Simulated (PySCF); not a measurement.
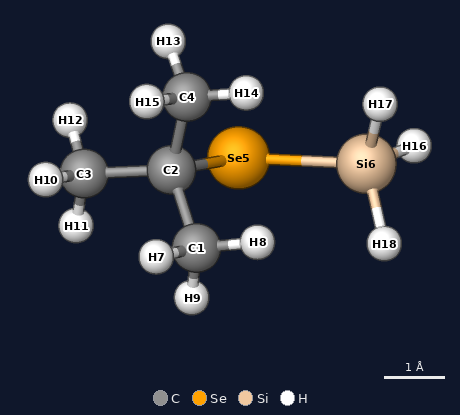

Starting structure of C₄H₁₂SeSi. Style: ball-and-stick. Shown at a tilt.

The start comes from GFN2-xTB. Its atoms were then displaced at random by about 0.01 Å.

These are results of PySCF, PBE0-D3(BJ)/def2-SVP geometry optimisation, gas phase, not measurements.

```xyz
18

C    -0.2806   -0.9521    1.1086
C    -0.5997   -0.1680   -0.1784
C    -1.7992   -0.7744   -0.9211
C    -0.7965    1.3147    0.0941
Se    0.9936   -0.3583   -1.4532
Si    2.7498    0.3908   -0.2191
H    -1.1760   -0.9266    1.7411
H     0.5334   -0.4618    1.6502
H    -0.0415   -1.9551    0.9056
H    -2.6792   -0.6945   -0.2905
H    -1.6055   -1.8262   -1.1198
H    -1.9467   -0.2517   -1.8469
H    -1.0303    1.8616   -0.8419
H     0.0060    1.7615    0.6134
H    -1.7123    1.4207    0.7324
H     3.8503    0.4098   -1.1648
H     2.4901    1.7371    0.3019
H     3.0167   -0.5156    0.9027
```

**What does the optimiser find from here?**

After 7 geometry steps the energy has fallen by 0.207 eV. The largest moves after the best rigid fit, 0.067 Å, are those of H7 and H17. Largest moves by element: H 0.067 Å, Si 0.055 Å, Se 0.050 Å, C 0.041 Å. Near-neighbour distances that change, for instance: C1–H9 1.051 → 1.100 Å, C4–H14 1.055 → 1.100 Å, Si6–H16 1.451 → 1.492 Å, C2–Se5 2.049 → 2.012 Å. Bond angles that change, for instance: H13–C4–H14 111.5° → 108.1°, H13–C4–H15 105.2° → 108.2°, Se5–Si6–H18 110.6° → 113.4°. The run took 93 s on 1 thread of Arm Neoverse V2 (shared host).

Final geometry:

```xyz
18

C    -0.2781   -0.9145    1.0972
C    -0.5768   -0.1562   -0.1874
C    -1.7607   -0.7833   -0.9164
C    -0.8371    1.3183    0.0863
Se    0.9536   -0.3429   -1.4799
Si    2.7013    0.3655   -0.2141
H    -1.1557   -0.8677    1.7650
H     0.5728   -0.4817    1.6455
H    -0.0532   -1.9725    0.8970
H    -2.6621   -0.7056   -0.2854
H    -1.5849   -1.8480   -1.1307
H    -1.9692   -0.2680   -1.8665
H    -1.0446    1.8674   -0.8432
H     0.0178    1.8006    0.5838
H    -1.7121    1.4219    0.7513
H     3.8527    0.4166   -1.1623
H     2.4735    1.7256    0.3653
H     3.0354   -0.5634    0.9088
```

The end point in the same view:

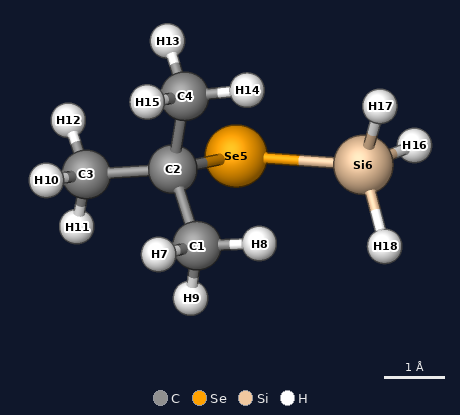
